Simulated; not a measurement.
# Simulated STM of Hf(0001)-(√3×√3)R30°-Cl, fcc site, part 3 of 3

What would an STM show on Hf(0001)-(√3×√3)R30°-Cl, fcc site at several biases?

Plane-wave DFT, LDA, built-in PAW (the session's first sound run).

So far, work function, upper face (eV): step 2 (relaxing the slab, LDA) 4.15; step 3 (images and spectra, LDA) 4.15; step 4 (another functional: hamiltonian.xc = "r2scan") 3.90.

### 5. Another functional: hamiltonian.xc = "pbe"

This step: plane-wave DFT, PBE, built-in PAW; Tersoff-Hamann images, but for the change named below.

The geometry is kept and the functional is PBE; other changes against the main runs: but for the change named below files.

Contents of input.yaml:

```yaml
crystal:
  lattice:
    - [5.5425625842, 0.0, 0.0]
    - [2.7712812921, 4.8, 0.0]
    - [0.0, 0.0, 26.7305330047]
  atoms:
    - { symbol: Hf, position: [0.0, 0.3333333333, 0.3179884216] }
    - { symbol: Hf, position: [0.3333333333, 0.6666666667, 0.3179884216] }
    - { symbol: Hf, position: [0.6666666667, 0.0, 0.3179884216] }
    - { symbol: Hf, position: [1.7e-09, 0.0, 0.4126816326] }
    - { symbol: Hf, position: [0.3333333333, 0.3333333317, 0.4126816326] }
    - { symbol: Hf, position: [0.666666665, 0.6666666683, 0.4126816326] }
    - { symbol: Hf, position: [0.0046887648, 0.3286445685, 0.5063673291] }
    - { symbol: Hf, position: [0.3333333333, 0.6713554315, 0.5063673291] }
    - { symbol: Hf, position: [0.6619779018, 0.0, 0.5063673291] }
    - { symbol: Hf, position: [-0.012923705, 0.0, 0.5925842384] }
    - { symbol: Hf, position: [0.3333333333, 0.3462570384, 0.5925842384] }
    - { symbol: Hf, position: [0.6795903717, 0.6537429616, 0.5925842384] }
    - { symbol: Cl, position: [0.3333333333, 1.0, 0.6562550161] }
kpoints:
  mp_grid: { grid: [12, 12, 1] }
hamiltonian:
  xc: pbe
scf:
  occupations: { method: fermi_dirac, width: 0.05 }
  convergence: { dr2_threshold: 1.0e-09 }
  n_extra_bands: 26
efield:
  axis: 3
  dipole_correction: true
  ramp_position: 0.97
  ramp_width: 0.06
output:
  band_densities: [{ e_range: [-0.5, 0] }, { e_range: [0, 0.5] }]
  write_potential: true
  write_density: true
  volumetric_format: npy
```

Started as:

```
$ dft run input.yaml --threads 4 --pin off --max-ram 6144MiB --backend cpu --events-out ev --progress --plain --runs-dir out
```

Numbers of over 12 decimals in the logs are rounded to 6 here.

What it wrote:

```text
[...]
Crystal: 13 atoms, lattice volume = 711.147 Å³
Basis set: ecut = 420 eV, 13961 PW (Γ)
Bands: 186, of which v1, the nominal top of the filled ones, is band 160 counted from 1 (159 counted from 0)
Symmetry: 6 space group operations
[...]
k-points: 19 of 144 (time reversal used)
[...]
SCF iter   1: F=—  HF=-189733.342134 eV  |F-HF|=—  |Δ(HF+E_count)|=         —  Δρ=7.68e-3  dr2=1.39e1  ethr=1.77e-3  p=0.092 e·Å  D=2.35e-2 V/Å  ΔV_dip=-0.63 eV  dr2_dipole=4.12e0  V_vac-E_F(+/−)=3.91/4.54 eV  ⟨swp⟩=6.3  Hψ=12404  notcnv=0  defer=43
[...]
SCF iter  13: F=-189733.117157 eV  HF=-189733.117157 eV  |F-HF|=5.53e-10  |Δ(HF+E_count)|=  5.82e-11  Δρ=1.03e-7  dr2=9.37e-11  ethr=1.00e-12  p=0.077 e·Å  D=1.95e-2 V/Å  ΔV_dip=-0.52 eV  dr2_dipole=4.81e-14  V_vac-E_F(+/−)=3.89/4.41 eV  ⟨swp⟩=13.2  Hψ=14838  notcnv=0
SCF 1 converged in 13 iterations: F = -189733.117157 eV  dr2 = 9.37e-11
[...]
SCF converged after 13 iterations
Free energy (F): -189733.117157 eV
[...]
Internal energy: -189732.966529 eV  (E = F + TS)
E sigma→0 (E₀):  -189733.041843 eV
Entropy (-TS):   -0.150628 eV (-11.587 meV/atom)
Fermi energy:    5.322321 eV
Dipole field:    D = 0.019545 V/Å  (p = 0.076813 e·Å, saw-weighted, corrected)
Work function:   Φ+ = 3.8871 eV   Φ− = 4.4095 eV
[...]
--- Band table (eV; the first three rows and the last of 19) ---
  k-point 0: bands = [... 156 lower, 5.2804, 5.3899, 5.3899, 5.3985, 5.4688, 5.4934, 5.5135, 5.7629, ... 22 higher]
  k-point 1: bands = [... 156 lower, 5.2039, 5.2942, 5.3505, 5.3860, 5.5119, 5.5661, 5.6055, 5.8377, ... 22 higher]
  k-point 2: bands = [... 156 lower, 5.1061, 5.2486, 5.2767, 5.3323, 5.5466, 5.6773, 5.7197, 5.7662, ... 22 higher]
  k-point 18: bands = [... 156 lower, 4.6753, 5.2334, 5.2334, 5.3175, 5.3937, 5.3937, 5.9270, 5.9389, ... 22 higher]
--- Band densities, each state counted as filled ---
  window                                       electrons  max residual (eV)  cut levels
  e_range: [-0.5, 0]                            6.791667             1.8e-6           0
  e_range: [0, 0.5]                             7.666667             5.5e-5           0
```

It took 1.8 min on 4 threads of Arm Neoverse V2, shared host; peak memory 4.1 GiB.

Numbers from this step:

* energy at zero smearing: -189733.0418 eV
* work function, upper face: 3.887 eV
* work function, lower face: 4.410 eV
* dipole along the normal: 0.07681 e·Å
* decay constant at -0.5 V: 1.140 Å⁻¹
* decay constant at +0.5 V: 1.066 Å⁻¹
* step between the vacuum levels: -0.5224 eV

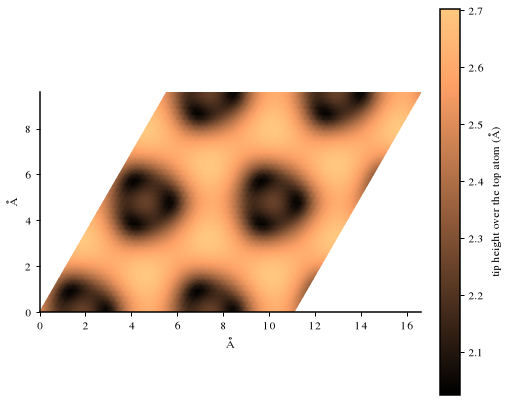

Tip height over the top atom over a1 and a2. Constant current at the density 4.987e-05 e/Å^3, sample bias -0.5 V. The cell is repeated, with its origin at the lower left corner.

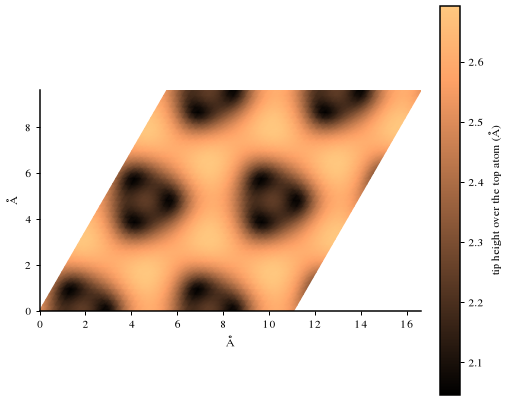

Tip height over the top atom over a1 and a2. Constant current at the density 6.766e-05 e/Å^3, sample bias +0.5 V. The cell is repeated, with its origin at the lower left corner.

The work function comes to 3.89 eV, -0.26 eV from the first level.

### 6. Varying the input

This step: plane-wave DFT, LDA, built-in PAW; Tersoff-Hamann images.

A run with a changed input: it repeats the earlier run that gave the images with kpoints.mp_grid.grid from [12, 12, 1] to [3, 3, 1]; its output block differs too.

Changes to input.yaml since step 5:

```diff
@@ -20,5 +20,5 @@
 kpoints:
-  mp_grid: { grid: [12, 12, 1] }
+  mp_grid: { grid: [3, 3, 1] }
 hamiltonian:
-  xc: pbe
+  xc: lda
 scf:
```

What it wrote:

```text
[...]
Crystal: 13 atoms, lattice volume = 711.147 Å³
Basis set: ecut = 420 eV, 13961 PW (Γ)
Bands: 186, of which v1, the nominal top of the filled ones, is band 160 counted from 1 (159 counted from 0)
Symmetry: 6 space group operations
[...]
k-points: 3 of 9 (time reversal used)
[...]
SCF iter   1: F=—  HF=-186763.198707 eV  |F-HF|=—  |Δ(HF+E_count)|=         —  Δρ=9.50e-3  dr2=2.32e1  ethr=1.77e-3  p=0.092 e·Å  D=2.35e-2 V/Å  ΔV_dip=-0.63 eV  dr2_dipole=8.34e0  V_vac-E_F(+/−)=4.21/4.84 eV  ⟨swp⟩=6.3  Hψ=2006  notcnv=0  defer=4
[...]
SCF iter  13: F=-186762.855052 eV  HF=-186762.855052 eV  |F-HF|=2.62e-10  |Δ(HF+E_count)|=  5.53e-10  Δρ=1.71e-7  dr2=3.30e-10  ethr=1.00e-12  p=0.063 e·Å  D=1.60e-2 V/Å  ΔV_dip=-0.43 eV  dr2_dipole=1.01e-12  V_vac-E_F(+/−)=4.14/4.56 eV  ⟨swp⟩=13.0  Hψ=2528  notcnv=0
SCF 1 converged in 13 iterations: F = -186762.855052 eV  dr2 = 3.30e-10
[...]
SCF converged after 13 iterations
Free energy (F): -186762.855052 eV
[...]
Internal energy: -186762.667072 eV  (E = F + TS)
E sigma→0 (E₀):  -186762.761062 eV
Entropy (-TS):   -0.187980 eV (-14.460 meV/atom)
Fermi energy:    5.078585 eV
Dipole field:    D = 0.016017 V/Å  (p = 0.062946 e·Å, saw-weighted, corrected)
Work function:   Φ+ = 4.1355 eV   Φ− = 4.5636 eV
[...]
--- Band table (eV) ---
  k-point 0: bands = [... 156 lower, 5.0079, 5.1199, 5.1199, 5.1328, 5.1853, 5.1927, 5.2463, 5.4396, ... 22 higher]
  k-point 1: bands = [... 156 lower, 4.5455, 4.7063, 4.7660, 5.1040, 5.1474, 5.2646, 5.3127, 5.4108, ... 22 higher]
  k-point 2: bands = [... 156 lower, 4.4212, 4.9711, 4.9711, 5.0390, 5.1200, 5.1200, 5.5876, 5.6123, ... 22 higher]
--- Band densities, each state counted as filled ---
  window                                       electrons  max residual (eV)  cut levels
  e_range: [-0.5, 0]                            4.666667             2.0e-6           0
  e_range: [0, 0.5]                             9.333333             2.1e-5           0
```

The job ended after 16 s (4 threads; peak memory 1.9 GiB; 62 s of CPU time).

```tsv
quantity	this run	earlier run	difference
work function, upper face (eV)	4.135	4.148	-0.012
work function, lower face (eV)	4.564	4.583	-0.019
dipole along the normal (e·Å)	0.06295	0.06404	-0.0011
decay constant at -0.5 V (Å⁻¹)	1.229	1.179	0.050
corrugation at -0.5 V, setpoint from 2.5 Å (Å)	0.3656	0.6377	-0.27
decay constant at +0.5 V (Å⁻¹)	1.115	1.109	0.0056
corrugation at +0.5 V, setpoint from 2.5 Å (Å)	0.7651	0.5949	0.17
```

What moves beyond 0.01 in its unit (for the dipole 0.5 % and 5e-5 e·Å, for corrugations under 0.1 Å a tenth of their size): corrugation at -0.5 V, setpoint from 2.5 Å (-0.272 Å), corrugation at +0.5 V, setpoint from 2.5 Å (+0.17 Å), decay constant at -0.5 V (+0.0499 Å⁻¹), dipole along the normal (-0.00109 e·Å) and work function, lower face (-0.0195 eV), among others.

The change shows in the results, which are not taken further.

### 7. Varying the input: hamiltonian.hubbard and hamiltonian.xc = "rpbe"

This step: plane-wave DFT, LDA, built-in PAW; Tersoff-Hamann images, but for the change named below.

Another changed input: it repeats the earlier run that gave the images with hamiltonian.hubbard to sites: [species: Hf, l: d, u_eff: 1.0], double_counting: amf and hamiltonian.xc from lda to rpbe; its output block differs too.

Changes to input.yaml since step 6:

```diff
@@ -20,5 +20,6 @@
 kpoints:
-  mp_grid: { grid: [3, 3, 1] }
+  mp_grid: { grid: [12, 12, 1] }
 hamiltonian:
-  xc: lda
+  xc: rpbe
+  hubbard: { sites: [{ species: Hf, l: d, u_eff: 1.0 }], double_counting: amf }
 scf:
```

What it wrote:

```text
Hf: projections on atomic orbitals take those of the free atom [Kr 4d10] 4f14 5s2 5p6 5d2 6s2, of charge +0.00 (hamiltonian.pseudopotentials.projection_atoms); the dataset's partial waves leave at most 4.9e-5 of an orbital's norm unspanned inside its sphere
Cl: projections on atomic orbitals take those of the free atom [Ne] 3s2 3p5, of charge +0.00 (hamiltonian.pseudopotentials.projection_atoms); the dataset's partial waves leave at most 2.1e-7 of an orbital's norm unspanned inside its sphere
[...]
Crystal: 13 atoms, lattice volume = 711.147 Å³
Basis set: ecut = 420 eV, 13961 PW (Γ)
Bands: 186, of which v1, the nominal top of the filled ones, is band 160 counted from 1 (159 counted from 0)
Symmetry: 6 space group operations
[...]
k-points: 19 of 144 (time reversal used)
[...]
SCF iter   1: F=—  HF=-189893.135189 eV  |F-HF|=—  |Δ(HF+E_count)|=         —  Δρ=3.22e-2  dr2=1.23e2  ethr=3.10e-3  p=-0.000 e·Å  D=-1.54e-8 V/Å  ΔV_dip=0.00 eV  dr2_dipole=6.66e0  V_vac-E_F(+/−)=6.57/6.57 eV  ⟨swp⟩=6.6  Hψ=12750  notcnv=0  defer=32
[...]
SCF iter  19: F=-189886.141378 eV  HF=-189886.141378 eV  |F-HF|=4.07e-10  |Δ(HF+E_count)|=  7.28e-10  Δρ=2.17e-7  dr2=8.29e-10  ethr=1.00e-12  p=0.077 e·Å  D=1.95e-2 V/Å  ΔV_dip=-0.52 eV  dr2_dipole=1.50e-10  V_vac-E_F(+/−)=3.74/4.27 eV  ⟨swp⟩=12.6  Hψ=16770  notcnv=0
SCF 1 converged in 19 iterations: F = -189886.141378 eV  dr2 = 8.29e-10
[...]
SCF converged after 19 iterations
Free energy (F): -189886.141378 eV
[...]
Internal energy: -189885.995584 eV  (E = F + TS)
E sigma→0 (E₀):  -189886.068481 eV
Entropy (-TS):   -0.145793 eV (-11.215 meV/atom)
Fermi energy:    5.450539 eV
Dipole field:    D = 0.019462 V/Å  (p = 0.076485 e·Å, saw-weighted, corrected)
Work function:   Φ+ = 3.7451 eV   Φ− = 4.2653 eV
[...]
DFT+U double counting: amf (around mean field; hamiltonian.hubbard.double_counting)
--- Band table (eV; the first three rows and the last of 19) ---
  k-point 0: bands = [... 156 lower, 5.3918, 5.5099, 5.5099, 5.5378, 5.5427, 5.5704, 5.5869, 5.9218, ... 22 higher]
  k-point 1: bands = [... 156 lower, 5.3359, 5.4009, 5.4785, 5.5153, 5.6126, 5.6628, 5.7038, 5.9855, ... 22 higher]
  k-point 2: bands = [... 156 lower, 5.2266, 5.3737, 5.4127, 5.4654, 5.6769, 5.7913, 5.8458, 5.8854, ... 22 higher]
  k-point 18: bands = [... 156 lower, 4.7944, 5.3490, 5.3490, 5.4353, 5.5153, 5.5153, 6.0915, 6.0993, ... 22 higher]
Occupation matrices written to <dir>
--- Band densities, each state counted as filled ---
  window                                       electrons  max residual (eV)  cut levels
  e_range: [-0.5, 0]                            6.708333             1.8e-6           0
  e_range: [0, 0.5]                             7.666667             1.3e-5           0
```

Run time: 2.7 min. Hardware: 4 threads; peak memory 5.3 GiB; 11 min of CPU time.

This step gave:

| Property | Result |
| --- | --- |
| energy at zero smearing | -189886.0685 eV |
| work function, upper face | 3.745 eV |
| work function, lower face | 4.265 eV |
| dipole along the normal | 0.07648 e·Å |
| decay constant at -0.5 V | 1.120 Å⁻¹ |
| decay constant at +0.5 V | 1.044 Å⁻¹ |
| step between the vacuum levels | -0.5202 eV |

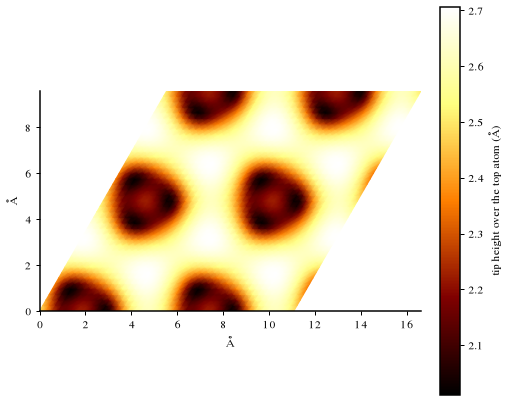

Tip height over the top atom over a1 and a2. Constant current at the density 5.466e-05 e/Å^3, sample bias -0.5 V. The cell is repeated, with its origin at the lower left corner.

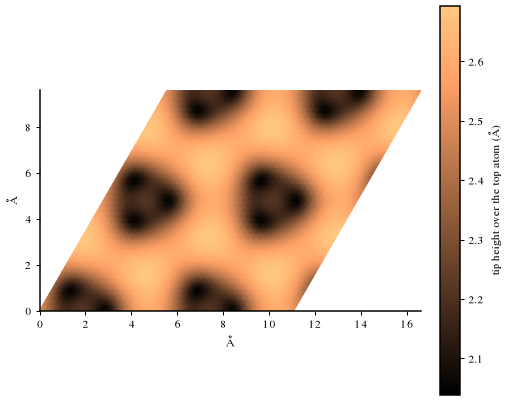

Tip height over the top atom over a1 and a2. Constant current at the density 7.710e-05 e/Å^3, sample bias +0.5 V. The cell is repeated, with its origin at the lower left corner.

```tsv
quantity	this run	earlier run	difference
work function, upper face (eV)	3.745	4.148	-0.40
work function, lower face (eV)	4.265	4.583	-0.32
dipole along the normal (e·Å)	0.07648	0.06404	0.012
decay constant at -0.5 V (Å⁻¹)	1.120	1.179	-0.059
corrugation at -0.5 V, setpoint from 2.5 Å (Å)	0.7022	0.6377	0.064
decay constant at +0.5 V (Å⁻¹)	1.044	1.109	-0.066
corrugation at +0.5 V, setpoint from 2.5 Å (Å)	0.6619	0.5949	0.067
```

What moves beyond 0.01 in its unit (for the dipole 0.5 % and 5e-5 e·Å, for corrugations under 0.1 Å a tenth of their size): work function, upper face (-0.402 eV), dipole along the normal (+0.0124 e·Å), work function, lower face (-0.318 eV), corrugation at +0.5 V, setpoint from 2.5 Å (+0.067 Å) and decay constant at +0.5 V (-0.0656 Å⁻¹), among others.

### 8. Summary of results

| Property | Result |
| --- | --- |
| work function | 4.15 eV |
| filled states, sample bias -0.1 V, setpoint the mean density at 2.5 Å | corrugation 0.70 Å, highest 1.8 Å off the nearest upper atom (Hf) |
| filled states, sample bias -0.1 V, setpoint the mean density at 4 Å | corrugation 0.90 Å, highest 1.8 Å off the nearest upper atom (Hf) |
| filled states, sample bias -0.5 V, setpoint the mean density at 2.5 Å | corrugation 0.64 Å, highest 1.8 Å off the nearest upper atom (Hf) |
| filled states, sample bias -0.5 V, setpoint the mean density at 4 Å | corrugation 0.76 Å, highest 1.8 Å off the nearest upper atom (Hf) |
| filled states, sample bias -1 V, setpoint the mean density at 2.5 Å | corrugation 0.46 Å, highest 1.8 Å off the nearest upper atom (Hf) |
| filled states, sample bias -1 V, setpoint the mean density at 4 Å | corrugation 0.51 Å, highest 1.8 Å off the nearest upper atom (Hf) |
| empty states, sample bias +0.1 V, setpoint the mean density at 2.5 Å | corrugation 0.61 Å, highest 1.8 Å off the nearest upper atom (Hf) |
| empty states, sample bias +0.1 V, setpoint the mean density at 4 Å | corrugation 0.42 Å, highest 1.8 Å off the nearest upper atom (Hf) |
| empty states, sample bias +0.5 V, setpoint the mean density at 2.5 Å | corrugation 0.59 Å, highest 1.8 Å off the nearest upper atom (Hf) |
| empty states, sample bias +0.5 V, setpoint the mean density at 4 Å | corrugation 0.52 Å, highest 1.8 Å off the nearest upper atom (Hf) |
| empty states, sample bias +1 V, setpoint the mean density at 2.5 Å | corrugation 0.51 Å, highest 1.8 Å off the nearest upper atom (Hf) |
| empty states, sample bias +1 V, setpoint the mean density at 4 Å | corrugation 0.46 Å, highest 1.8 Å off the nearest upper atom (Hf) |

**Reading.** The bright spots lie over a site between the upper atoms in the filled states and over a site between the upper atoms in the empty states, with corrugations from 0.42 to 0.90 Å. Between 3 and 5 Å the density falls as exp(−2κz) with κ from 1.08 to 1.20 Å⁻¹, so the current drops by a factor of 8.6 to 11 per ångström. Windows of 0.1 eV or less hold few states of the mesh, so their images are sensitive to sampling. The Tersoff-Hamann model takes an s-wave tip and leaves out forces between tip and sample. Images nearer than 3 Å are at the edge of what it can describe. The in-plane cell was held at the value typed in, not relaxed. Spin-orbit coupling is left out, which matters for the bands of elements this heavy.

[Logs are printed without paths, hosts, clocks, repeated set-up lines and the standing remarks that a program may print on its own settings, such as how far it seeks lower states.]

[Hosts, paths, dates, database ids (printed as entryN), source tags and the programs' standing remarks are cut or masked in the printed files.]
